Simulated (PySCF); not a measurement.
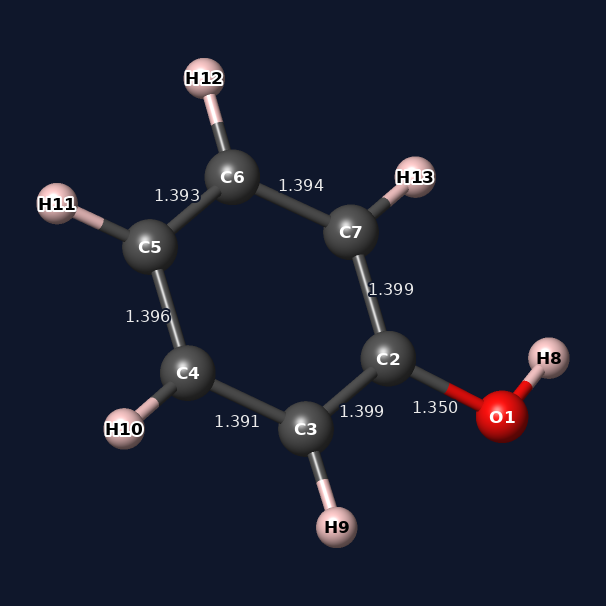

Bond lengths are marked in Å; every bond is drawn as one stick. The geometry was computed by an optimisation with PBE0-D3(BJ)/def2-SVP. No frequency run is at hand to confirm it as a minimum.

Q: Which of the marked bonds are single, double, triple or aromatic?

A: O1–C2 single; C2–C3 aromatic; C2–C7 aromatic; C3–C4 aromatic; C4–C5 aromatic; C5–C6 aromatic; C6–C7 aromatic.

Q: Write the SMILES.

A: Oc1ccccc1

Time and hardware: the PBE0-D3(BJ)/def2-SVP geometry optimisation behind this (13 atoms in its input) took 32 s of wall time on one thread (processor not recorded).
